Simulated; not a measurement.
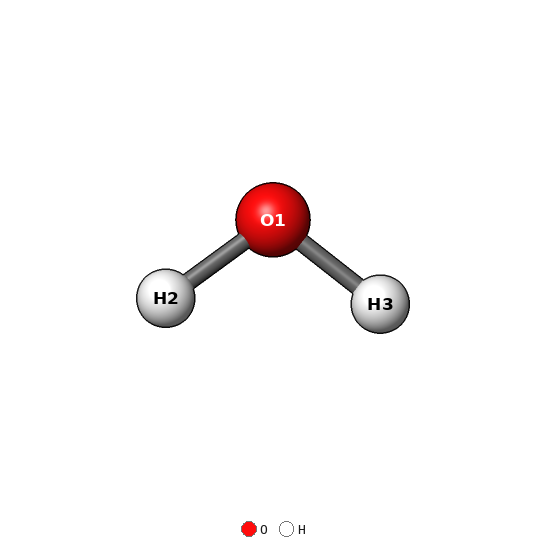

Harmonic vibrations computed with RKS PBE0-D4/def2-TZVP at a stationary point of the same level.

**Minimum or transition state?**

A minimum: no imaginary frequency, and the lowest mode lies at 1623 cm⁻¹.

**How many vibrational modes are there, and where do they lie?**

3 modes: 1623, 3852, 3959 cm⁻¹.

Run time: the PBE0-D4/def2-TZVP vibrational analysis behind this (3 atoms in its input) took 1.6 s on 2 threads of Arm Neoverse V1. The host was shared, and the program was a development build.
